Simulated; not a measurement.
## Single-point calculation, with input and output: Ga$_{2}$P$_{2}$N

- system: Ga$_{2}$P$_{2}$N (slab, 10 atoms in the cell)
- method: DFT, PBE, dispersion d3bj, plane waves, PAW, PAW set soft_1, no spin polarisation

Figures and captions count atoms from 1; the log counts them from 0 in places.

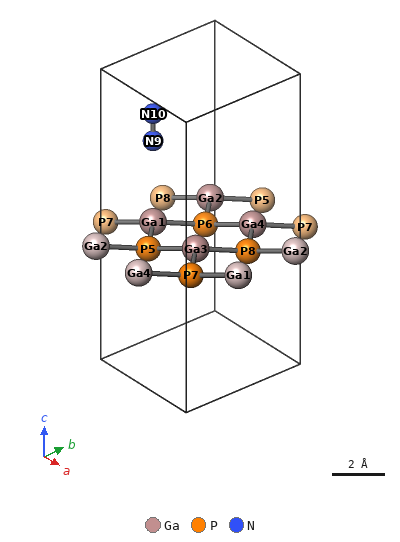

*The structure (ball-and-stick view of the cell of the calculation, with the vacuum cut short, seen slightly off an axis; neighbours outside the cell are drawn fainter; atoms are numbered from 1 in the order of the input). An atom can appear more than once, as a periodic image.*

Near neighbours in the periodic cell (some may lie outside the picture): Ga has 3 P at 2.28 Å; P has 3 Ga at 2.28 Å; N has 1 N at 1.10 Å.

Results in brief:

| quantity | value |
| --- | --- |
| outcome | converged |
| electrons treated | 82 |
| free energy | −18923.9343 eV |
| Fermi energy | −1.886 eV |
| gap on the k-point mesh | 1.80 eV |
| largest force (length of the vector) | 0.013 eV/Å |
| hardware | 1 thread of Arm Neoverse V2, 24 GiB of memory available, shared host |
| wall time | 40 s |
| peak memory | 0.89 GiB |

Remarks:

Settings chosen away from the usual ones: scf.n_extra_bands set to 1; kpoints.mp_grid.grid set to [8, 8, 1] (from [6, 6, 1]).

Input file:
```yaml
crystal:
  lattice:
    - [7.7624158695, 0.0, 0.0]
    - [-3.8812079347, 6.7224493377, 0.0]
    - [0.0, 0.0, 16.9968054313]
  atoms:
    - { symbol: Ga, position: [0.1666666667, 0.3333333333, 0.2586842245] }
    - { symbol: Ga, position: [0.1666666667, 0.8333333333, 0.2586842245] }
    - { symbol: Ga, position: [0.6666666667, 0.3333333333, 0.2586842245] }
    - { symbol: Ga, position: [0.6666666667, 0.8333333333, 0.2586842245] }
    - { symbol: P, position: [0.3333333333, 0.1666666667, 0.2353383414] }
    - { symbol: P, position: [0.3333333333, 0.6666666667, 0.2353383414] }
    - { symbol: P, position: [0.8333333333, 0.1666666667, 0.2353383414] }
    - { symbol: P, position: [0.8333333333, 0.6666666667, 0.2353383414] }
    - { symbol: "N", position: [0.1666666667, 0.3333333333, 0.4523972841] }
    - { symbol: "N", position: [0.1666666667, 0.3333333333, 0.5172380035] }
basis:
  ecutwfc: 420
kpoints:
  mp_grid: { grid: [8, 8, 1] }
hamiltonian:
  xc: pbe
  pseudopotentials: { kind: paw, paw: { folder: soft_1 } }
  dispersion: d3bj
scf:
  occupations: { method: gaussian, width: 0.05 }
  n_extra_bands: 1
output:
  forces: true
  eigenvalues: true
efield:
  axis: 3
  dipole_correction: true
  ramp_width: 0.04
```

Launched with:
```bash
dft run input.yaml --threads 1 --pin off --max-ram 3072MiB --backend cpu --events-out ev --progress --plain --runs-dir out
```

What the program printed:
```
scf.n_extra_bands = 1 over 41 filled bands (N_el = 82.0): the run solves 42 bands
Engine: dft, aarch64-unknown-linux-gnu
Pseudopotentials: kind: paw
Pseudopotential: Ga, paw, valence charge 13, recommended cutoff 420 eV (normal), [file]
Pseudopotential: P, paw, valence charge 5, recommended cutoff 420 eV (normal), [file]
Pseudopotential: N, paw, valence charge 5, recommended cutoff 420 eV (normal), [file]
Functional definition: PBE
  parameter kappa = 0.804
  parameter beta = 0.06672455060314922
  exchange = pbe_x(kappa = kappa, mu = beta*pi^2/3)
  correlation = pbe_c(beta = beta)
Crystal: 10 atoms, lattice volume = 886.935 Å³
Basis set: ecut = 420 eV, 17271 PW (Γ), exchange–correlation on 108×108×240 points (8 copies of the dense FFT grid, shifted against one another)
Bands: 42, of which v1, the nominal top of the filled ones, is band 41 counted from 1 (40 counted from 0)
Symmetry: 6 space group operations
Space group: P3m1 (ITA 156), of the structure as read, at distance tolerance 9.6e-5 Å
k-points: 10 of 64 (time reversal used)
Non-local potential: Ga, projectors of the file, l = 0: 2, l = 1: 2, l = 2: 3, l = 3: 1
Non-local potential: P, projectors of the file, l = 0: 2, l = 1: 2, l = 2: 1
Non-local potential: N, projectors of the file, l = 0: 2, l = 1: 2, l = 2: 1
PAW form: soft (Blöchl's): semilocal exchange-correlation on the pseudo side does not see the compensation charge
PAW one-centre angular grid: Ga, 590 points (default); XC on 64 Gauss nodes
PAW one-centre angular grid: P, 110 points (default); XC on 64 Gauss nodes
PAW one-centre angular grid: N, 110 points (default); XC on 64 Gauss nodes
Initial wavefunctions: pseudopotential atomic-orbital guess
Functional: x = pbe(κ = 0.804, μ = 0.2195149727645171), c = pbe(β = 0.06672455060314922)
SCF iter   1: F=—  HF=-18926.582699 eV  |F-HF|=—  |Δ(HF+E_count)|=         —  Δρ=3.01e-2  dr2=8.89e0  ethr=3.10e-3  p=0.000 e·Å  D=3.21e-6 V/Å  ΔV_dip=-0.00 eV  dr2_dipole=1.69e-1  V_vac-E_F(+/−)=6.05/6.05 eV  ⟨swp⟩=6.8  Hψ=2039  notcnv=0
efield: sawtooth ramp at fractional position 0.8563 (placed from the atoms, in the widest stretch of the axis that holds none; the zero of the levels goes with the place), width 0.0400; the density the first Hamiltonian is built on has a dipole p = 0.000 e·Å; the dipole correction subtracts the counter field D = 3.21e-6 V/Å, which shifts the + side's vacuum level by -0.00 eV against the − side's; the planar-averaged density in the ramp window peaks in size at 5.8e-6 e/Å³
preconditioner: auto → Resta (q_TF=auto, 1.835 Å⁻¹)  ε∞=1.9  [insulator: Δε(μ)=2.036 eV  Ē_g=11.789 eV  σ=0.050 eV  W_gap=1.00  n_scr=92 (ndim 8)  ℏωp=11.2 eV  f_vac=0.659  D(μ)=0.00/eV (n_scr^D=0)  ε∞_Penn≈1.9  vacuum switching on, ρ_ref=1.0e-2 e/Å³]
SCF iter   2: F=—  HF=-18924.158721 eV  |F-HF|=—  |Δ(HF+E_count)|=    2.42e0  Δρ=1.32e-2  dr2=1.11e0  ethr=3.10e-3  p=0.379 e·Å  D=7.73e-2 V/Å  ΔV_dip=-1.31 eV  dr2_dipole=5.09e-2  V_vac-E_F(+/−)=4.33/5.64 eV  ⟨swp⟩=3.0  Hψ=980  notcnv=0
SCF iter   3: F=—  HF=-18923.968663 eV  |F-HF|=—  |Δ(HF+E_count)|=   1.90e-1  Δρ=5.71e-3  dr2=2.32e-1  ethr=1.35e-3  p=0.166 e·Å  D=3.39e-2 V/Å  ΔV_dip=-0.58 eV  dr2_dipole=1.34e-2  V_vac-E_F(+/−)=4.45/5.03 eV  ⟨swp⟩=4.0  Hψ=850  notcnv=0
SCF iter   4: F=—  HF=-18923.933437 eV  |F-HF|=—  |Δ(HF+E_count)|=   3.52e-2  Δρ=1.44e-3  dr2=1.46e-2  ethr=2.83e-4  p=0.271 e·Å  D=5.53e-2 V/Å  ΔV_dip=-0.94 eV  dr2_dipole=6.84e-4  V_vac-E_F(+/−)=4.03/4.97 eV  ⟨swp⟩=4.2  Hψ=982  notcnv=0
SCF iter   5: F=—  HF=-18923.934598 eV  |F-HF|=—  |Δ(HF+E_count)|=   1.16e-3  Δρ=5.66e-4  dr2=2.98e-3  ethr=1.78e-5  p=0.251 e·Å  D=5.13e-2 V/Å  ΔV_dip=-0.87 eV  dr2_dipole=4.80e-5  V_vac-E_F(+/−)=4.02/4.89 eV  ⟨swp⟩=2.0  Hψ=830  notcnv=0
SCF iter   6: F=—  HF=-18923.934293 eV  |F-HF|=—  |Δ(HF+E_count)|=   3.05e-4  Δρ=2.62e-4  dr2=5.90e-4  ethr=3.63e-6  p=0.258 e·Å  D=5.26e-2 V/Å  ΔV_dip=-0.89 eV  dr2_dipole=4.46e-6  V_vac-E_F(+/−)=3.99/4.89 eV  ⟨swp⟩=2.0  Hψ=731  notcnv=0
SCF iter   7: F=—  HF=-18923.934370 eV  |F-HF|=—  |Δ(HF+E_count)|=   7.70e-5  Δρ=7.63e-5  dr2=4.88e-5  ethr=7.20e-7  p=0.257 e·Å  D=5.24e-2 V/Å  ΔV_dip=-0.89 eV  dr2_dipole=1.11e-7  V_vac-E_F(+/−)=3.99/4.88 eV  ⟨swp⟩=2.0  Hψ=804  notcnv=0
SCF iter   8: F=—  HF=-18923.934327 eV  |F-HF|=—  |Δ(HF+E_count)|=   4.32e-5  Δρ=1.75e-5  dr2=2.36e-6  ethr=5.95e-8  p=0.257 e·Å  D=5.24e-2 V/Å  ΔV_dip=-0.89 eV  dr2_dipole=1.06e-7  V_vac-E_F(+/−)=3.99/4.88 eV  ⟨swp⟩=2.0  Hψ=830  notcnv=0
SCF iter   9: F=—  HF=-18923.934329 eV  |F-HF|=—  |Δ(HF+E_count)|=   1.78e-6  Δρ=3.71e-6  dr2=1.51e-7  ethr=2.87e-9  p=0.256 e·Å  D=5.23e-2 V/Å  ΔV_dip=-0.89 eV  dr2_dipole=1.35e-9  V_vac-E_F(+/−)=3.99/4.88 eV  ⟨swp⟩=2.0  Hψ=820  notcnv=0
SCF iter  10: F=-18923.934329 eV  HF=-18923.934329 eV  |F-HF|=6.01e-9  |Δ(HF+E_count)|=   6.62e-8  Δρ=8.64e-7  dr2=8.42e-9  ethr=1.22e-10  p=0.256 e·Å  D=5.23e-2 V/Å  ΔV_dip=-0.89 eV  dr2_dipole=5.01e-11  V_vac-E_F(+/−)=3.99/4.88 eV  ⟨swp⟩=8.0  Hψ=2165  notcnv=0
SCF 1 converged in 10 iterations: F = -18923.934329 eV  dr2 = 8.42e-9
  greatest PAW one-centre occupation: 0.995 electrons in one spin orbital (limit 2), on the Ga atom at site 0 (counted from 0), in its partial waves of l = 2
```

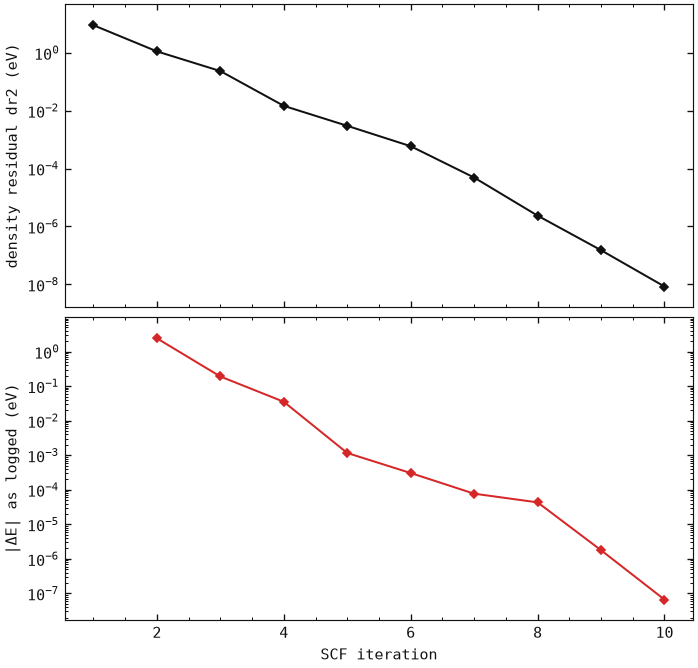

*Convergence of the self-consistent field: density residual dr2 and size of the energy change against the SCF iteration.*

The residual falls at every step.

```
SCF converged after 10 iterations
Free energy (F): -18923.934329 eV
Harris-Foulkes:  -18923.934329 eV  (|F-HF|=6.01e-9)
Internal energy: -18923.934329 eV  (E = F + TS)
E sigma→0 (E₀):  -18923.934329 eV
Fermi energy:    -1.886457 eV
Dipole field:    D = 0.052328 V/Å  (p = 0.256489 e·Å, saw-weighted, corrected)
Work function:   Φ+ = 3.9899 eV   Φ− = 4.8793 eV
Levels:          The Fermi level and band energies are counted from a zero that moves with the ramp; work functions are not
--- Per-component energies (eV) ---
  E_band       = -1044.684861
  E_kinetic    = 960.406603
  E_local      = -27742.696118  (includes V_loc(G=0)·N_el)
  E_nonlocal   = -170.554602
  E_hartree    = 14097.930933
  E_xc         = -654.002777
  E_vxc        = -604.444936  (∫ρ·V_xc dr)
  E_paw        = -10449.690550  (= ΣΔE_a)
  E_vpaw       = -1690.248452  (= ΣTr[D̂ρ^β])
  E_aug_tail   = 0.000769  (compensation charges beyond the density's cutoff)
  E_efield     = 0.006711  (sawtooth field / dipole correction)
  E_vefield    = 6.994550  (∫n·V_field dr)
  E_ewald      = 5035.788332
  E_disp       = -1.123629  (pairwise vdW)
  E_smearing   = -0.000000  (= −TS)
  E_closure    = -0.000000  (closes the sum)
  Σ components = -18923.934329   (vs F -18923.934329, Δ=0.00e0)
--- Forces (eV/Å), atoms counted from 1 ---
  atom   1  Ga     0.00000000    -0.00000000     0.00336038
  atom   2  Ga     0.01024373     0.00591422    -0.00598579
  atom   3  Ga    -0.00000000    -0.01182844    -0.00598579
  atom   4  Ga    -0.01024373     0.00591422    -0.00598579
  atom   5  P      0.00998152    -0.00576284     0.00025642
  atom   6  P      0.00000000     0.01152567     0.00025642
  atom   7  P     -0.00998152    -0.00576284     0.00025642
  atom   8  P     -0.00000000     0.00000000     0.01345889
  atom   9  N     -0.00000000     0.00000000    -0.00069089
  atom  10  N     -0.00000000     0.00000000     0.00104236
  max |Σ_I F_I| component: 1.74e-5 eV/Å
--- Band table (eV; the first three rows and the last of 10) ---
  k-point 0: bands = ["-26.1783", "-17.2660", "-17.2353", "-17.2349", "-17.2349", "-17.1485", "-17.1455", "-17.1455", "-17.1357", "-17.1357", "-17.1133", "-17.1133", "-17.1098", "-17.0899", "-17.0899", "-17.0869", "-17.0732", "-17.0732", "-17.0449", "-17.0449", "-17.0422", "-13.7796", "-12.0750", "-12.0638", "-12.0638", "-11.5680", "-9.6105", "-9.6105", "-8.9456", "-8.9240", "-8.9240", "-8.3070", "-5.0275", "-4.6498", "-4.6498", "-4.6463", "-3.1881", "-3.1881", "-3.1847", "-3.1847", "-3.1723", "-0.9892"]
  k-point 1: bands = ["-26.1783", "-17.2639", "-17.2351", "-17.2330", "-17.2328", "-17.1493", "-17.1464", "-17.1461", "-17.1368", "-17.1344", "-17.1138", "-17.1137", "-17.1103", "-17.0895", "-17.0895", "-17.0864", "-17.0738", "-17.0726", "-17.0464", "-17.0462", "-17.0435", "-13.7393", "-12.1920", "-12.0809", "-12.0737", "-11.5674", "-9.6105", "-9.6105", "-8.8819", "-8.8641", "-8.7285", "-8.3004", "-5.0057", "-4.8400", "-4.8383", "-4.6074", "-3.6120", "-3.3077", "-3.2658", "-3.1848", "-3.1733", "-0.6248"]
  k-point 2: bands = ["-26.1783", "-17.2580", "-17.2356", "-17.2275", "-17.2274", "-17.1516", "-17.1489", "-17.1473", "-17.1395", "-17.1307", "-17.1151", "-17.1148", "-17.1116", "-17.0886", "-17.0884", "-17.0851", "-17.0755", "-17.0709", "-17.0505", "-17.0494", "-17.0468", "-13.6190", "-12.4865", "-12.1043", "-12.0967", "-11.5665", "-9.6107", "-9.6104", "-8.7341", "-8.7077", "-8.3391", "-8.1423", "-5.2557", "-5.2543", "-5.0409", "-4.4861", "-4.3398", "-3.6009", "-3.4779", "-3.1913", "-3.1789", "-0.3919"]
  k-point 9: bands = ["-26.1783", "-17.2401", "-17.2372", "-17.2311", "-17.2085", "-17.1589", "-17.1515", "-17.1495", "-17.1479", "-17.1211", "-17.1186", "-17.1162", "-17.1147", "-17.0864", "-17.0857", "-17.0815", "-17.0801", "-17.0628", "-17.0605", "-17.0575", "-17.0533", "-13.0430", "-13.0388", "-12.7552", "-11.7343", "-11.5671", "-9.6109", "-9.6107", "-8.9257", "-8.3359", "-7.3938", "-6.7788", "-6.7634", "-6.3101", "-4.9847", "-4.5090", "-4.5069", "-4.1510", "-4.1137", "-3.8438", "-2.7862", "-0.5281"]
```
